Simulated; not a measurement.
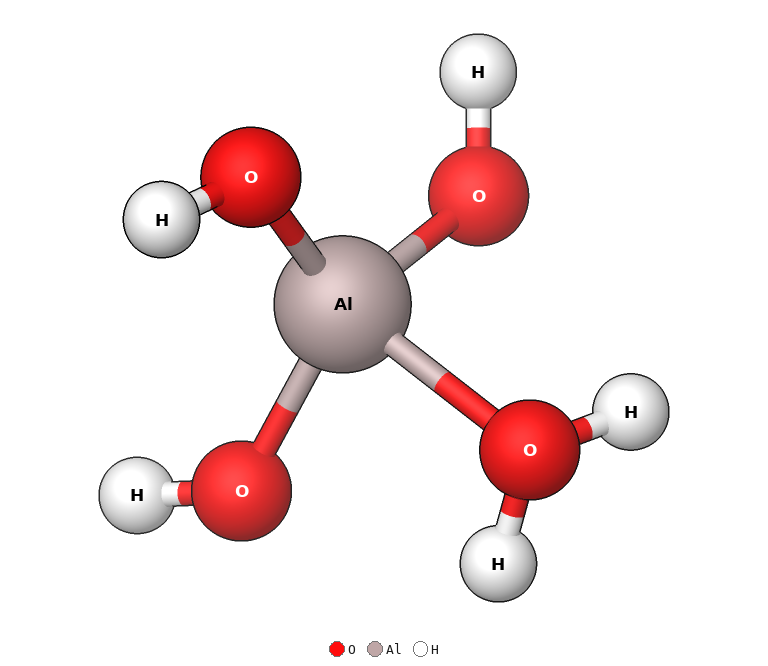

The picture shows the input geometry.

Input:

```yaml
crystal:
  periodic: [false, false, false]
  atoms:
    - {symbol: O, position_ang: [-1.400070, 0.801130, 0.698932]}
    - {symbol: Al, position_ang: [-0.111736, -0.245487, 0.247838]}
    - {symbol: O, position_ang: [0.782304, -0.869257, 1.561127]}
    - {symbol: O, position_ang: [-0.201844, -1.104501, -1.244418]}
    - {symbol: O, position_ang: [0.857256, 1.175121, -0.703924]}
    - {symbol: H, position_ang: [-1.701682, 0.837435, 1.604361]}
    - {symbol: H, position_ang: [1.438435, -1.552358, 1.442073]}
    - {symbol: H, position_ang: [-0.662028, -1.928281, -1.378685]}
    - {symbol: H, position_ang: [0.288057, 1.949878, -0.598352]}
    - {symbol: H, position_ang: [0.794510, 0.885120, -1.625950]}
basis:
  gaussian: {orbitals: "6-31G*"}
hamiltonian: {xc: {name: revPBE}, dispersion: d3bj}
md: {timestep: 1 fs, n_steps: 20, ensemble: nvt_nose_hoover, temperature: 1000, initial_velocities: maxwell_boltzmann, seed: 598}
```

Command:

```sh
dft run in.yaml --threads 4 --pin off --events-out ev --progress --plain --max-ram 10444MiB
```

What the program printed (its end):

```
mean field -14865.69909927 eV, -546.3043655653 hartree, gradient 3.1e-5 eV, S^2 0.000000; 1 other end points of the search recorded, 0 dependent functions left out
the calculation of the forces begins
reference -14865.69916231 eV, -546.3043678821 hartree; 25, 25 occupied and 64, 64 virtual orbitals, 980 factors
md step    20: t =    20.00 fs  T =   755.4 K  F+E_penalty+E_count = -14866.07953779 eV  E_kin = 0.781180 eV  conserved = -14865.30760621 eV  (26 SCF iters, 3 dispersion substeps)
Total energy: -14866.07960084 eV, -546.3183487401 hartree
Atom 0 at    -1.506030     0.738277     0.737526 Å, force     0.341773     0.316091    -0.720156 eV/Å
Atom 1 at    -0.135612    -0.237401     0.274166 Å, force     0.106093    -0.136677    -0.460142 eV/Å
Atom 2 at     0.864849    -0.790188     1.598454 Å, force    -0.367684     0.561468     0.028012 eV/Å
Atom 3 at    -0.248361    -0.994292    -1.303857 Å, force    -0.103987    -1.408122    -0.570502 eV/Å
Atom 4 at     0.933658     1.070667    -0.761895 Å, force     0.468134     0.989022     3.840628 eV/Å
Atom 5 at    -1.782535     0.424281     1.595708 Å, force    -0.497916    -0.105414     1.080224 eV/Å
Atom 6 at     1.177111    -1.696867     1.606966 Å, force     0.261549    -0.620921    -0.075619 eV/Å
Atom 7 at    -0.449430    -1.938541    -1.526801 Å, force     0.131156     0.942361     0.436386 eV/Å
Atom 8 at     0.787920     2.020341    -0.632410 Å, force    -0.140909     0.299913    -0.254497 eV/Å
Atom 9 at     0.960633     0.817419    -1.646225 Å, force    -0.198209    -0.837722    -3.304334 eV/Å
Dipole moment:     0.322952    -0.021418    -0.369963 e Å
```

Self-consistency was reached.

Timing: a run of the calculation behind this (10 atoms in its input) took 16 s of wall time on 4 threads of Arm Neoverse V1. The host was shared, and the program was a development build.
